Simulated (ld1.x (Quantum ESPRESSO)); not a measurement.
# Nickel: generating and testing a PAW potential

Task: generate the file, and judge it by its errors in other configurations, its logarithmic derivatives, its ghosts and its cutoff.

The numbers are computed with ld1.x (Quantum ESPRESSO) 7.5 (PBE, scalar-relativistic, spin-unpolarised reference atom).

**1. The design**

Typed settings, in words:

```json
{
 "element": "nickel (Ni, Z = 28)",
 "type": "PAW",
 "frozen core": "[Ne]",
 "valence charge": "18",
 "reference configuration": "3s2 3p6 3d8 4s2 4p0",
 "partial waves": "3s (bound): rcut 1.15, rcutus 1.25 bohr; 4s (bound): rcut 1.15, rcutus 1.25 bohr; 3p (bound): rcut 1.50, rcutus 1.65 bohr; 4p (bound, empty): rcut 1.50, rcutus 1.65 bohr; 3d (bound): rcut 0.75, rcutus 0.85 bohr; 3d channel at -0.35 Ry: rcut 0.75, rcutus 0.85 bohr; 4f channel at 0.2 Ry: rcut 1.20, rcutus 1.50 bohr",
 "local potential": "all-electron potential smoothed inside 0.75 bohr (lloc = -1)",
 "core correction": "Bessel-smoothed model core inside 0.55 bohr",
 "augmentation charge": "GAUSS, radius 0.80 bohr"
}
```

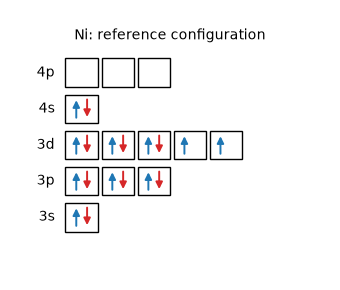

The outer shells as boxes. The arrows follow Hund's rule for the drawing; the calculation itself is spin-unpolarised.

An earlier all-electron run gives the scale for the radii.

All-electron outer shells of the reference configuration (PBE, scalar-relativistic, ld1.x):

```csv
shell,level (eV),outermost node (bohr),outermost maximum (bohr)
2s,-981.83,0.07,0.21
2p,-844.68,–,0.16
3s,-111.06,0.30,0.64
3p,-71.39,0.27,0.65
3d,-8.87,–,0.63
4s,-5.64,0.92,2.24
4p,-1.22,1.00,3.17
```

**2. Generating the potential**

Contents of Ni.in:

```
 &input
   title='Ni', zed=28., rel=1, dft='PBE', iswitch=3,
   config='[Ar] 3d8 4s2 4p0 4f-2',
   nld=4, rlderiv=1.80, eminld=-10.0, emaxld=5.0, deld=0.04
 /
 &inputp
   pseudotype=3, lpaw=.true., tm=.true., lloc=-1, rcloc=0.75,
   nlcc=.true., new_core_ps=.true., rcore=0.55,
   which_augfun='GAUSS', rmatch_augfun=0.80,
   file_pseudopw='Ni.UPF', file_wfcaegen='ae.wfc', file_wfcncgen='nc.wfc', file_beta='beta', file_chi='chi', file_wfcusgen='us.wfc'
 /
7
3S  1  0   2.00   0.00  1.15  1.25  0.0
4S  2  0   2.00   0.00  1.15  1.25  0.0
3P  2  1   6.00   0.00  1.50  1.65  0.0
4P  3  1   0.00   0.00  1.50  1.65  0.0
3D  3  2   8.00   0.00  0.75  0.85  0.0
3D  3  2   0.00  -0.35  0.75  0.85  0.0
4F  4  3  -2.00   0.20  1.20  1.50  0.0
 &test
   configts(1)='3s2 3p6 3d8 4s2 4p0'
 /
```

Command:

```sh
$ ld1.x < Ni.in > Ni.out
```

The output, Ni.out (without the banner and most projector matrices):

```text
     Program LD1 v.7.5

     !!!!!!!!!!!!!!!!!!! WARNING !!!!!!!!!!!!!!!!!!!!!!!
     Message from routine ld1_readin:
     US requires at least two energies per channel 4F
     !!!!!!!!!!!!!!!!!!!!!!!!!!!!!!!!!!!!!!!!!!!!!!!!!!!
     --------------------------- All-electron run ----------------------------

     Ni
     scalar relativistic calculation

     atomic number is 28.00
     dft =PBE   lsd =0 sic =0 latt =0  beta=0.20 tr2=1.0E-14
     Exchange-correlation= PBE
                           (   1   4   3   4   0   0   0)
     mesh =1195 r(mesh) =  98.77016 a.u. xmin = -7.00 dx = 0.01250
     1 Ry =  13.60569312 eV, c = 137.03599908

     n l     nl                  e(Ry)          e(Ha)          e(eV)
     1 0     1S 1( 2.00)      -603.5861      -301.7930     -8212.2067
     2 0     2S 1( 2.00)       -72.1633       -36.0817      -981.8319
     2 1     2P 1( 6.00)       -62.0831       -31.0415      -844.6830
     3 0     3S 1( 2.00)        -8.1627        -4.0813      -111.0590
     3 1     3P 1( 6.00)        -5.2469        -2.6235       -71.3877
     3 2     3D 1( 8.00)        -0.6522        -0.3261        -8.8739
     4 0     4S 1( 2.00)        -0.4147        -0.2074        -5.6426
     4 1     4P 1( 0.00)        -0.0900        -0.0450        -1.2251

     final scf error:  5.7E-15 reached in  36 iterations

     Etot =   -3041.077413 Ry,   -1520.538706 Ha,  -41375.966038 eV

     Ekin =    3083.311555 Ry,    1541.655777 Ha,   41950.590818 eV
     Encl =   -7298.922555 Ry,   -3649.461277 Ha,  -99306.900411 eV
     Eh   =    1300.991314 Ry,     650.495657 Ha,   17700.888570 eV
     Exc  =    -126.457726 Ry,     -63.228863 Ha,   -1720.545015 eV

     normalization and overlap integrals

     s(1S/1S) =  1.000000  <r> =   0.0541  <r2> =    0.0039  r(max) =   0.0353
     s(2S/2S) =  1.000000  <r> =   0.2449  <r2> =    0.0708  r(max) =   0.2055
     s(2P/2P) =  1.000000  <r> =   0.2153  <r2> =    0.0569  r(max) =   0.1641
     s(3S/3S) =  1.000000  <r> =   0.7400  <r2> =    0.6327  r(max) =   0.6410
     s(3P/3P) =  1.000000  <r> =   0.7785  <r2> =    0.7159  r(max) =   0.6491
     s(3D/3D) =  1.000000  <r> =   1.0109  <r2> =    1.3884  r(max) =   0.6331
     s(4S/4S) =  1.000000  <r> =   2.8073  <r2> =    9.2343  r(max) =   2.2374
     s(4P/4P) =  1.000000  <r> =   4.3854  <r2> =   23.4935  r(max) =   3.1750

     ------------------------ End of All-electron run ------------------------

     --------------------- Generating PAW atomic setup --------------------

      Generating local potential from pseudized AE potential:
      Matching radius rcloc =   0.7500

      Local pseudo, rcloc= 0.754 Estimated cut-off energy=    43.39 Ry

      Computing core charge for nlcc:

       r > 0.55 : true rho core
      Core charge pseudized with two Bessel functions
      Integrated core pseudo-charge :   2.29
      Wfc-us  3S rcutus= 1.243  Estimated cut-off energy=    35.12 Ry
      Wfc-us  4S rcutus= 1.243  Estimated cut-off energy=    71.77 Ry
      Wfc-us  3P rcutus= 1.637  Estimated cut-off energy=    32.62 Ry
      Wfc-us  4P rcutus= 1.637  Estimated cut-off energy=    61.83 Ry
      Wfc-us  3D rcutus= 0.855  Estimated cut-off energy=   154.78 Ry
      Wfc-us  3D rcutus= 0.855  Estimated cut-off energy=   155.73 Ry
      Wfc-us  4F rcutus= 1.519  Estimated cut-off energy=    60.14 Ry

     Required augmentation: GAUSS   radius:    0.800000
     Message from routine us2paw:
     GAUSS augmentation functions are ususally harder than BESSEL; use BESSEL instead unless you have discontinuity in local potential

     Estimated PAW energy = -428.645304 Ryd

     The PAW screened D coefficients
    16.24043     8.24985     0.00000     0.00000     0.00000     0.00000
     0.00000
     8.24985     3.55512     0.00000     0.00000     0.00000     0.00000
     0.00000
     0.00000     0.00000    -3.34432     1.40555     0.00000     0.00000
     0.00000
     0.00000     0.00000     1.40555     1.03739     0.00000     0.00000
     0.00000
     0.00000     0.00000     0.00000     0.00000    -1.60418    -1.14102
     0.00000
     0.00000     0.00000     0.00000     0.00000    -1.14102    -0.81132
     0.00000
     0.00000     0.00000     0.00000     0.00000     0.00000     0.00000
    -0.00502

     The PAW descreened D coefficients (US)
     7.61143    -0.26003     0.00000     0.00000     0.00000     0.00000
     0.00000
    -0.26003    -0.94803     0.00000     0.00000     0.00000     0.00000
     0.00000
     0.00000     0.00000    28.18860    -4.27181     0.00000     0.00000
     0.00000
     0.00000     0.00000    -4.27181    -6.11991     0.00000     0.00000
     0.00000
     0.00000     0.00000     0.00000     0.00000     3.83973     2.78535
     0.00000
     0.00000     0.00000     0.00000     0.00000     2.78535     2.02047
     0.00000
     0.00000     0.00000     0.00000     0.00000     0.00000     0.00000
    -0.14128

     ------------------- End of pseudopotential generation -------------------

     [... the all-electron block is printed once more ...]


     Computing logarithmic derivative in   1.79780
     Computing logarithmic derivative in   1.79780
     Computing the partial wave expansion
     R is outside the sphere for l=    0 j= 0.00
     R is outside the sphere for l=    0 j= 0.00
     R is outside the sphere for l=    1 j= 0.00
     R is outside the sphere for l=    1 j= 0.00
     R is outside the sphere for l=    2 j= 0.00
     R is outside the sphere for l=    2 j= 0.00
     R is outside the sphere for l=    3 j= 0.00

     ---------------------- Testing the pseudopotential ----------------------

     Ni
     scalar relativistic calculation

     atomic number is 28.00   valence charge is 18.00
     dft = SLA  PW   PBX  PBC   lsd =0 sic =0 latt =0  beta=0.20 tr2=1.0E-14
     mesh =1195 r(mesh) =  98.77016 xmin = -7.00 dx = 0.01250

     n l     nl             e AE (Ry)        e PS (Ry)    De AE-PS (Ry)
     1 0     3S   1( 2.00)       -8.16269       -8.16264       -0.00005
     2 1     3P   1( 6.00)       -5.24690       -5.24686       -0.00004
     3 2     3D   1( 8.00)       -0.65222       -0.65219       -0.00003
     2 0     4S   1( 2.00)       -0.41473       -0.41472       -0.00001
     3 1     4P   1( 0.00)       -0.09004       -0.09004       -0.00000

     eps = 4.6E-15  iter =  9

     Etot =   -3041.077413 Ry,   -1520.538706 Ha,  -41375.966038 eV
     Etotps =  -428.645265 Ry,    -214.322632 Ha,   -5832.015932 eV

     Ekin =     380.271128 Ry,     190.135564 Ha,    5173.852268 eV
     Encl =    -978.865787 Ry,    -489.432893 Ha,  -13318.147501 eV
     Ehrt =     296.407300 Ry,     148.203650 Ha,    4032.826767 eV
     Ecxc =    -126.457906 Ry,     -63.228953 Ha,   -1720.547465 eV
     (Ecc =      -7.079665 Ry,      -3.539832 Ha,     -96.323747 eV)

     ---------------------- End of pseudopotential test ----------------------
```

Run time: 3.5 s. Hardware: 1 thread of Intel Xeon Platinum 8488C, shared host. (Generation and the later configuration tests together.)

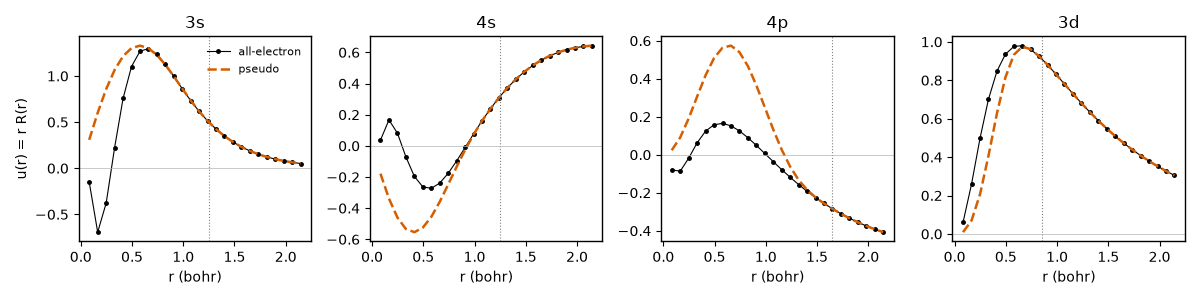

Bound waves of the atom and their pseudo partners (3s, 4s, 4p, 3d), with the matching radii dotted. The curves join 26 sampled radii, too few to resolve the innermost nodes.

**3. Testing the new file in other configurations**

Contents of Ni.test.in:

```
 &input
   title='Ni', zed=28., rel=1, dft='PBE', iswitch=2,
   config='[Ar] 3d8 4s2 4p0 4f-2'
 /
 &test
   file_pseudo='Ni.UPF', nconf=8,
   configts(1)='3s2 3p6 3d8 4s2 4p0',
   configts(2)='3s2 3p6 3d8 4s1 4p0',
   configts(3)='3s2 3p6 3d8 4s0 4p0',
   configts(4)='3s2 3p6 3d7 4s0 4p0',
   configts(5)='3s2 3p6 3d6 4s0 4p0',
   configts(6)='3s2 3p6 3d7 4s2 4p1',
   configts(7)='3s2 3p6 3d9 4s1 4p0',
   configts(8)='3s1 3p6 3d8 4s2 4p0'
 /
```

Command:

```sh
$ ld1.x < Ni.test.in > Ni.test.out
```

Ni.test.out, the pseudopotential blocks, each with the warnings that came before it:

```text
     ---------------------- Testing the pseudopotential ----------------------

     Ni
     scalar relativistic calculation

     atomic number is 28.00   valence charge is 18.00
     dft =SLA  PW   PBX  PBC   lsd =0 sic =0 latt =0  beta=0.20 tr2=1.0E-14
     mesh =1195 r(mesh) =  98.77016 xmin = -7.00 dx = 0.01250

     n l     nl             e AE (Ry)        e PS (Ry)    De AE-PS (Ry)
     1 0     3S   1( 2.00)       -8.16269       -8.16264       -0.00005
     2 1     3P   1( 6.00)       -5.24690       -5.24686       -0.00004
     3 2     3D   1( 8.00)       -0.65222       -0.65219       -0.00003
     2 0     4S   1( 2.00)       -0.41473       -0.41472       -0.00001
     3 1     4P   1( 0.00)       -0.09004       -0.09004       -0.00000

     eps = 4.6E-15  iter =  9

     Etot =   -3041.077413 Ry,   -1520.538706 Ha,  -41375.966038 eV
     Etotps =  -428.645265 Ry,    -214.322632 Ha,   -5832.015932 eV

     Ekin =     380.271128 Ry,     190.135564 Ha,    5173.852268 eV
     Encl =    -978.865787 Ry,    -489.432893 Ha,  -13318.147501 eV
     Ehrt =     296.407300 Ry,     148.203650 Ha,    4032.826767 eV
     Ecxc =    -126.457906 Ry,     -63.228953 Ha,   -1720.547465 eV
     (Ecc =      -7.079665 Ry,      -3.539832 Ha,     -96.323747 eV)

     ---------------------- End of pseudopotential test ----------------------

     ---------------------- Testing the pseudopotential ----------------------

     Ni
     [...]
     n l     nl             e AE (Ry)        e PS (Ry)    De AE-PS (Ry)
     1 0     3S   1( 2.00)       -8.83216       -8.82555       -0.00662  !
     2 1     3P   1( 6.00)       -5.91742       -5.91366       -0.00375
     3 2     3D   1( 8.00)       -1.31740       -1.31296       -0.00444
     2 0     4S   1( 1.00)       -0.96899       -0.96967        0.00069
     3 1     4P   1( 0.00)       -0.55731       -0.55735        0.00005

     eps = 6.8E-15  iter = 16

     Etot =   -3040.392221 Ry,   -1520.196111 Ha,  -41366.643535 eV
     Etotps =  -427.959739 Ry,    -213.979869 Ha,   -5822.688875 eV
     dEtot_ae =       0.685191 Ry
     dEtot_ps =       0.685526 Ry,   Delta E=      -0.000335 Ry

     [...]
     ---------------------- End of pseudopotential test ----------------------

     ---------------------- Testing the pseudopotential ----------------------

     Ni
     [...]
     n l     nl             e AE (Ry)        e PS (Ry)    De AE-PS (Ry)
     1 0     3S   1( 2.00)       -9.60968       -9.59296       -0.01672  !
     2 1     3P   1( 6.00)       -6.69549       -6.68509       -0.01040  !
     3 2     3D   1( 8.00)       -2.08483       -2.07311       -0.01173  !
     2 0     4S   1( 0.00)       -1.59120       -1.59268        0.00148
     3 1     4P   1( 0.00)       -1.10409       -1.10664        0.00255

     eps = 5.2E-15  iter = 23

     Etot =   -3039.116953 Ry,   -1519.558476 Ha,  -41349.292622 eV
     Etotps =  -426.683321 Ry,    -213.341661 Ha,   -5805.322331 eV
     dEtot_ae =       1.960460 Ry
     dEtot_ps =       1.961943 Ry,   Delta E=      -0.001484 Ry

     [...]
     ---------------------- End of pseudopotential test ----------------------

     ---------------------- Testing the pseudopotential ----------------------

     Ni
     [...]
     n l     nl             e AE (Ry)        e PS (Ry)    De AE-PS (Ry)
     1 0     3S   1( 2.00)      -11.06764      -11.13483        0.06718  !
     2 1     3P   1( 6.00)       -8.13681       -8.18012        0.04331  !
     3 2     3D   1( 7.00)       -3.45909       -3.51320        0.05411  !
     2 0     4S   1( 0.00)       -2.46040       -2.46211        0.00170
     3 1     4P   1( 0.00)       -1.87049       -1.91427        0.04378  !

     eps = 3.3E-15  iter = 24

     Etot =   -3036.363194 Ry,   -1518.181597 Ha,  -41311.825830 eV
     Etotps =  -423.912032 Ry,    -211.956016 Ha,   -5767.617024 eV
     dEtot_ae =       4.714218 Ry
     dEtot_ps =       4.733232 Ry,   Delta E=      -0.019014 Ry

     [...]
     ---------------------- End of pseudopotential test ----------------------

     Warning: n=2, l=1 expected 0 nodes, found 1
     ---------------------- Testing the pseudopotential ----------------------

     Ni
     [...]
     n l     nl             e AE (Ry)        e PS (Ry)    De AE-PS (Ry)
     1 0     3S   1( 2.00)      -12.72141      -12.93181        0.21040  !
     2 1     3P   1( 6.00)       -9.77000       -9.90291        0.13291  !
     3 2     3D   1( 6.00)       -5.03277       -5.21521        0.18244  !
     2 0     4S   1( 0.00)       -3.43415       -3.45331        0.01916  !
     3 1     4P   1( 0.00)       -2.75178       -2.91646        0.16467  !

     eps = 9.2E-15  iter = 80

     Etot =   -3032.132874 Ry,   -1516.066437 Ha,  -41254.269391 eV
     Etotps =  -419.568572 Ry,    -209.784286 Ha,   -5708.521231 eV
     dEtot_ae =       8.944539 Ry
     dEtot_ps =       9.076693 Ry,   Delta E=      -0.132155 Ry

     [...]
     ---------------------- End of pseudopotential test ----------------------

     ---------------------- Testing the pseudopotential ----------------------

     Ni
     [...]
     n l     nl             e AE (Ry)        e PS (Ry)    De AE-PS (Ry)
     1 0     3S   1( 2.00)       -8.77313       -8.81194        0.03881  !
     2 1     3P   1( 6.00)       -5.84367       -5.85647        0.01280  !
     3 2     3D   1( 7.00)       -1.19138       -1.21851        0.02713  !
     2 0     4S   1( 2.00)       -0.59353       -0.58568       -0.00785  !
     3 1     4P   1( 1.00)       -0.19240       -0.19630        0.00390

     eps = 1.9E-15  iter = 25

     Etot =   -3040.302371 Ry,   -1520.151185 Ha,  -41365.421059 eV
     Etotps =  -427.858448 Ry,    -213.929224 Ha,   -5821.310744 eV
     dEtot_ae =       0.775042 Ry
     dEtot_ps =       0.786817 Ry,   Delta E=      -0.011775 Ry

     [...]
     ---------------------- End of pseudopotential test ----------------------
```

2 tests gave no usable energy difference (3s2 3p6 3d9 4s1 4p0; 3s1 3p6 3d8 4s2 4p0); the test run stopped with "negative rho".

The tests as a table, with energies relative to 3s2 3p6 3d8 4s2 4p0. A star marks tests that logged a warning.

```csv
valence configuration,charge,ΔE all-electron (eV),error AE − PS (meV)
3s2 3p6 3d8 4s1 4p0,+1,9.322,-4.6
3s2 3p6 3d8 4s0 4p0,+2,26.673,-20
3s2 3p6 3d7 4s0 4p0,+3,64.140,-259
3s2 3p6 3d6 4s0 4p0 *,+4,121.697,-1798
3s2 3p6 3d7 4s2 4p1,0,10.545,-160
```

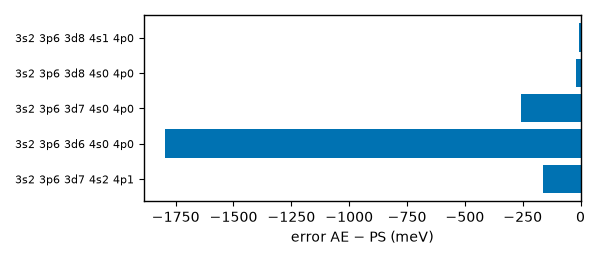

Error of the potential in each test configuration.

**4. Scattering by logarithmic derivatives**

Taken from the files of the generation run. The phase is arctan(r·u′/u) with u = r·R, unwrapped, with energies in Ry. A pole is an energy at which the radial function vanishes at the test radius. The pseudo phase is shifted by a multiple of π to meet the all-electron one at the reference energy. Levels narrower than the energy grid can be missing from the poles. Left out: p, f, where the overlap operator is not positive , so their phases aren't trusted. The last column is the largest difference on the grid between −1 and +1 Ry.

```tsv
channel	radius (bohr)	reference (Ry)	poles AE	poles PS	window around the reference with phases within 0.05 rad (Ry)	largest difference near zero (rad)
s	1.80	-0.41	-8.07	-8.07	the whole range	0.000
d	1.80	-0.65	-0.16	-0.16	the whole range	0.000
```

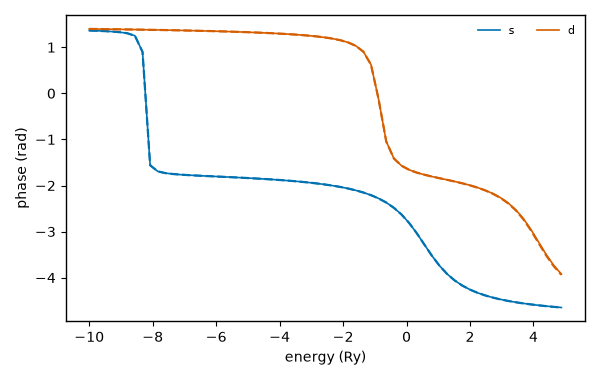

Phases by channel: all-electron solid, pseudo dashed.

**5. Plane-wave convergence, by spherical Bessel functions**

A separate test, outside the generator: the pseudo-atom's Hamiltonian at the reference potential is diagonalised in spherical Bessel functions j_l(qr) that vanish at 20 bohr, with q² up to the cutoff.

No cutoffs are read. The overlap operator is not positive in p, f (lowest eigenvalue -12.578), so the test is not defined there. The ghost test is not conclusive.

**6. Outcome**

| quantity | value |
| --- | --- |
| cutoffs | not determined |
| bound ghosts | not determined |
| largest test error (AE − PS) | -1798 meV, for 3s2 3p6 3d6 4s0 4p0 (this test logged a warning) (2 tests unsolved) |
| largest phase difference near zero energy, channels read | 0.000 rad |
| lowest eigenvalue of the overlap (Bessel basis) | -12.578 (f) |

In words: The overlap operator is not positive definite in p, f, so a plane-wave run would break down once the basis is large enough. The worst unpolarised test, 3s2 3p6 3d6 4s0 4p0, is off by 1798 meV on 121.7 eV; by total energies transferability rates as poor. That test lies far up in energy; among those under 40 eV, nearer to bonding, the largest error is 160 meV. The test run broke off, so later configurations gave nothing; the verdict rests on few tests. No cutoffs are read. Ghosts could not be judged. Near zero energy the phases of the channels with partial waves that could be evaluated agree within 0.001 rad. All of this concerns the isolated atom, not yet a solid.
